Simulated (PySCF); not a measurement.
# C6H8 (Bicyclo[3.1.0]hex-2-ene): levels of theory compared

Wanted: a comparison of 6 runs (HF/STO-3G, B3LYP/6-31G*, BP86/6-31G*, r2SCAN/6-31G*, TPSSh/def2-SVP) of C6H8 (Bicyclo[3.1.0]hex-2-ene). Input form: a Python script.

The calculation is run with PySCF 2.14.0.

## Step 1: The structure to begin with

C6H8: 14 atoms, total charge 0, spin state singlet. SMILES: `C1=CC2CC2C1`. The coordinates come from a PBE0-D4/def2-TZVP relaxation. This is one conformer, not always the lowest.

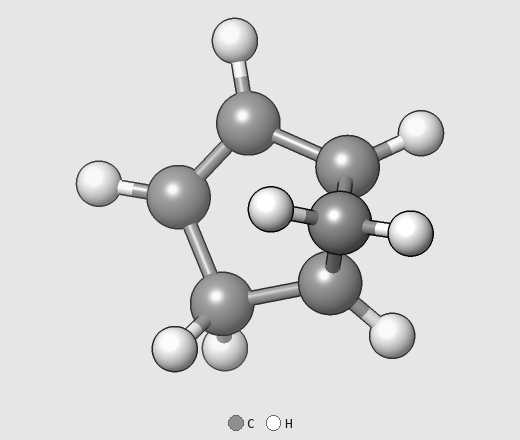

The structure, seen from a chosen angle (carbon grey, hydrogen white).

## Step 2: Energy and gradient at HF/STO-3G (run 1)

File input.py:

```python
# Bicyclo[3.1.0]hex-2-ene
import pyscf.grad
from pyscf import gto, scf

mol = gto.Mole()
mol.atom = '''
C      0.227674     2.167535     1.864933
C     -1.049837     2.493853    -0.277317
C     -1.467750     0.067142    -1.614242
C      0.914042    -1.245462    -2.451504
C     -0.233495    -1.908113     0.044031
C      0.755267    -0.577538     2.383946
H      0.863529     3.674062     3.097337
H     -1.656761     4.301017    -1.025214
H     -3.209851    -0.282476    -2.631141
H      2.634977    -0.133093    -2.481248
H      0.755550    -2.640439    -3.942252
H     -1.072401    -3.763446     0.239050
H      2.769772    -0.937569     2.702630
H     -0.230717    -1.215453     4.090936
'''
mol.verbose = 4
mol.unit = 'bohr'
mol.max_memory = 1860
mol.basis = 'sto-3g'
mol.charge = 0
mol.spin = 0
mol.build()

mf = scf.RHF(mol)
mf.conv_tol = 1e-10
mf.kernel()
if not mf.converged:
    mf = mf.newton().run(mf.mo_coeff, mf.mo_occ)

energy = mf.e_tot
print('E = %.10f Eh' % energy)
grad = mf.Gradients().kernel()
mf.analyze()
```

On the command line:

```console
$ OMP_NUM_THREADS=1 python input.py
```

Output:

```text
PySCF version 2.14.0

[... 66 lines left out ...]
converged SCF energy = -229.035662215524
[... 16 lines left out ...]
Two-electron Energy =                  303.994135719691485
[... 5 lines left out ...]
MO #2   energy= -11.0364313800479  occ= 2
[... 3 lines left out ...]
MO #6   energy= -11.0112667640665  occ= 2
[... 3 lines left out ...]
MO #10  energy= -0.785779995150753 occ= 2
[... 3 lines left out ...]
MO #14  energy= -0.580550655217246 occ= 2
[... 3 lines left out ...]
MO #18  energy= -0.467319032167365 occ= 2
[... 3 lines left out ...]
MO #22  energy= -0.277346540463235 occ= 2
[... 3 lines left out ...]
MO #26  energy= 0.614074393928311  occ= 0
[... 3 lines left out ...]
MO #30  energy= 0.72458615179304   occ= 0
[... 3 lines left out ...]
MO #34  energy= 0.830648567070084  occ= 0
[... 3 lines left out ...]
MO #38  energy= 1.08382712753289   occ= 0
[... 16 lines left out ...]
pop of  2 C 2pz           1.08327
pop of  3 C 1s            1.99980
pop of  3 C 2s            1.01105
pop of  3 C 2px           0.98771
pop of  3 C 2py           1.06728
pop of  3 C 2pz           1.01427
pop of  4 C 1s            1.99980
pop of  4 C 2s            1.01651
pop of  4 C 2px           1.08940
pop of  4 C 2py           1.00270
pop of  4 C 2pz           0.92382
pop of  5 C 1s            1.99979
pop of  5 C 2s            1.02043
pop of  5 C 2px           1.02811
pop of  5 C 2py           0.99221
pop of  5 C 2pz           1.00798
pop of  6 H 1s            0.96632
pop of  7 H 1s            0.96467
pop of  8 H 1s            0.96350
pop of  9 H 1s            0.96194
pop of  10 H 1s           0.96026
pop of  11 H 1s           0.96484
pop of  12 H 1s           0.96578
pop of  13 H 1s           0.96601
 ** Mulliken atomic charges  **
charge of    0C =     -0.04541
charge of    1C =     -0.04021
charge of    2C =     -0.04022
charge of    3C =     -0.08009
charge of    4C =     -0.03223
charge of    5C =     -0.04852
charge of    6H =      0.03368
charge of    7H =      0.03533
charge of    8H =      0.03650
charge of    9H =      0.03806
charge of   10H =      0.03974
charge of   11H =      0.03516
charge of   12H =      0.03422
charge of   13H =      0.03399
Dipole moment(X, Y, Z, Debye):  0.03312, -0.12676,  0.04529
```

Wall time 7.5 s (1 thread of Intel Xeon at 2.50GHz (Skylake/Cascade Lake), shared host); peak memory 0.12 GiB.

## Step 3: Energy and forces at B3LYP/6-31G(d) (spherical functions) (run 2)

File job.py:

```python
# Bicyclo[3.1.0]hex-2-ene
import pyscf.grad
from pyscf import gto, dft

system = gto.M(
    atom='''
C      0.227674     2.167535     1.864933
C     -1.049837     2.493853    -0.277317
C     -1.467750     0.067142    -1.614242
C      0.914042    -1.245462    -2.451504
C     -0.233495    -1.908113     0.044031
C      0.755267    -0.577538     2.383946
H      0.863529     3.674062     3.097337
H     -1.656761     4.301017    -1.025214
H     -3.209851    -0.282476    -2.631141
H      2.634977    -0.133093    -2.481248
H      0.755550    -2.640439    -3.942252
H     -1.072401    -3.763446     0.239050
H      2.769772    -0.937569     2.702630
H     -0.230717    -1.215453     4.090936
''',
    spin=0,
    verbose=4,
    basis='6-31g*',
    unit='bohr',
    max_memory=1860,
)

ks = dft.RKS(system)
ks.xc = 'b3lyp'
ks.conv_tol = 1e-10
ks.grids.level = 5
ks.kernel()
if not ks.converged:
    ks = ks.newton().run(ks.mo_coeff, ks.mo_occ)

e_final = ks.e_tot
print(f'total energy: {e_final:.8f} hartree')
grad = ks.Gradients().kernel()
dip = ks.dip_moment()
pop, q = ks.mulliken_pop()
```

On the command line:

```console
$ OMP_NUM_THREADS=1 python job.py
```

Output:

```text
PySCF version 2.14.0

[... 84 lines left out ...]
converged SCF energy = -233.392812336373
total energy: -233.39281234 hartree
[... 12 lines left out ...]
Dipole moment(X, Y, Z, Debye): -0.03684, -0.21653,  0.01475
[... 76 lines left out ...]
pop of  5 C 2pz           0.71144
pop of  5 C 3px           0.32333
pop of  5 C 3py           0.27068
pop of  5 C 3pz           0.29185
pop of  5 C 3dxy          0.00569
pop of  5 C 3dyz          0.00845
pop of  5 C 3dz^2         0.00915
pop of  5 C 3dxz          0.00793
pop of  5 C 3dx2-y2       0.01099
pop of  6 H 1s            0.53170
pop of  6 H 2s            0.34702
pop of  7 H 1s            0.53179
pop of  7 H 2s            0.34533
pop of  8 H 1s            0.53219
pop of  8 H 2s            0.33187
pop of  9 H 1s            0.52874
pop of  9 H 2s            0.32154
pop of  10 H 1s           0.53119
pop of  10 H 2s           0.32519
pop of  11 H 1s           0.53302
pop of  11 H 2s           0.33007
pop of  12 H 1s           0.52844
pop of  12 H 2s           0.32631
pop of  13 H 1s           0.52990
pop of  13 H 2s           0.32670
 ** Mulliken atomic charges  **
charge of    0C =     -0.14279
charge of    1C =     -0.07522
charge of    2C =     -0.15415
charge of    3C =     -0.30672
charge of    4C =     -0.13536
charge of    5C =     -0.28477
charge of    6H =      0.12128
charge of    7H =      0.12289
charge of    8H =      0.13594
charge of    9H =      0.14972
charge of   10H =      0.14362
charge of   11H =      0.13690
charge of   12H =      0.14524
charge of   13H =      0.14340
```

Wall time 1.9 min (1 thread of Intel Xeon at 2.50GHz (Skylake/Cascade Lake), shared host); peak memory 1 GiB.

Runs 3 to 5 aren't shown in full; the table further down has their settings and results.

## Step 4: Energy and forces at TPSSh/def2-SVP (run 6)

File input.py:

```python
import pyscf.grad
from pyscf import gto, dft

mol = gto.M(
    atom=[
    ('C', (0.120480, 1.147010, 0.986880)),
    ('C', (-0.555550, 1.319690, -0.146750)),
    ('C', (-0.776700, 0.035530, -0.854220)),
    ('C', (0.483690, -0.659070, -1.297280)),
    ('C', (-0.123560, -1.009730, 0.023300)),
    ('C', (0.399670, -0.305620, 1.261530)),
    ('H', (0.456960, 1.944230, 1.639040)),
    ('H', (-0.876720, 2.276000, -0.542520)),
    ('H', (-1.698580, -0.149480, -1.392340)),
    ('H', (1.394370, -0.070430, -1.313020)),
    ('H', (0.399820, -1.397260, -2.086150)),
    ('H', (-0.567490, -1.991530, 0.126500)),
    ('H', (1.465700, -0.496140, 1.430170)),
    ('H', (-0.122090, -0.643190, 2.164830)),
],
    verbose=4,
    basis='def2-svp',
    max_memory=1860,
)

myscf = dft.RKS(mol)
myscf.xc = 'tpssh'
myscf.grids.level = 5
myscf.conv_tol = 1e-10
myscf.kernel()
if not myscf.converged:
    myscf = myscf.newton().run(myscf.mo_coeff, myscf.mo_occ)

etot = myscf.e_tot
print(f'total energy: {etot:.8f} hartree')
grad = myscf.Gradients().kernel()
dip = myscf.dip_moment()
pop, q = myscf.mulliken_pop()
```

On the command line:

```console
$ OMP_NUM_THREADS=1 python input.py
```

Output:

```text
PySCF version 2.14.0

[... 83 lines left out ...]
converged SCF energy = -233.261898164052
total energy: -233.26189816 hartree
[... 12 lines left out ...]
Dipole moment(X, Y, Z, Debye): -0.01954, -0.27325,  0.01857
[... 100 lines left out ...]
pop of  9 H 1s            0.75586
pop of  9 H 2s            0.18192
pop of  9 H 2px           0.01110
pop of  9 H 2py           0.00760
pop of  9 H 2pz           0.00400
pop of  10 H 1s           0.75997
pop of  10 H 2s           0.17999
pop of  10 H 2px          0.00402
pop of  10 H 2py          0.00935
pop of  10 H 2pz          0.00973
pop of  11 H 1s           0.76345
pop of  11 H 2s           0.18566
pop of  11 H 2px          0.00669
pop of  11 H 2py          0.01265
pop of  11 H 2pz          0.00294
pop of  12 H 1s           0.75931
pop of  12 H 2s           0.18766
pop of  12 H 2px          0.01334
pop of  12 H 2py          0.00449
pop of  12 H 2pz          0.00448
pop of  13 H 1s           0.76122
pop of  13 H 2s           0.18620
pop of  13 H 2px          0.00693
pop of  13 H 2py          0.00493
pop of  13 H 2pz          0.01037
 ** Mulliken atomic charges  **
charge of    0C =     -0.14848
charge of    1C =      0.03398
charge of    2C =     -0.09974
charge of    3C =      0.02522
charge of    4C =     -0.19129
charge of    5C =      0.17389
charge of    6H =      0.00663
charge of    7H =      0.00489
charge of    8H =      0.02878
charge of    9H =      0.03952
charge of   10H =      0.03694
charge of   11H =      0.02860
charge of   12H =      0.03071
charge of   13H =      0.03034
```

It took 4.2 min on 1 thread of Intel Xeon at 2.50GHz (Skylake/Cascade Lake), shared host; peak memory 1.3 GiB.

## Step 5: Overview of the runs

| run | level | integration grid | Cartesian functions | energy (Eh) | dipole moment (D) | HOMO energy (eV) | LUMO energy (eV) | wall time |
| --- | --- | --- | --- | --- | --- | --- | --- | --- |
| 1 | HF/STO-3G | – | no | -229.035662 | 0.14 | -7.55 | 8.48 | 7.5 s |
| 2 | B3LYP/6-31G* (spherical functions) | 5 | no | -233.392812 | 0.22 | -6.08 | 0.77 | 1.9 min |
| 3 | BP86/6-31G* (spherical functions) | 5 | no | -233.382586 | 0.26 | -5.27 | -0.17 | 2.2 min |
| 4 | r2SCAN/6-31G* (spherical functions) | 5 | no | -233.245276 | 0.26 | -5.41 | 0.07 | 2.4 min |
| 5 | B3LYP/6-31G* (Cartesian functions) | 5 | yes | -233.397064 | 0.22 | -6.08 | 0.76 | 1.9 min |
| 6 | TPSSh/def2-SVP | 5 | no | -233.261898 | 0.27 | -5.92 | 0.19 | 4.2 min |

## Step 6: Summary of results

| quantity | value |
| --- | --- |
| run 6: total energy | -233.26190 Eh |
| run 6: dipole moment | 0.27 D |
| run 6: HOMO energy | -5.92 eV |
| run 6: LUMO energy | 0.19 eV |
| run 6: HOMO–LUMO gap | 6.11 eV |
| run 6: largest force on an atom | 0.494 eV/Å |

What this shows: The dipole moment (its size) runs from 0.14 D (HF/STO-3G) to 0.27 D (TPSSh/def2-SVP). The two ends differ in method and basis. The HOMO–LUMO gap runs from 5.10 eV (BP86/6-31G*) to 16.03 eV (HF/STO-3G). Totals of different functionals can't be ranked against each other. In run 1 the basis is minimal, so the values are rough. All runs together took 13 min, the longest 4.2 min.
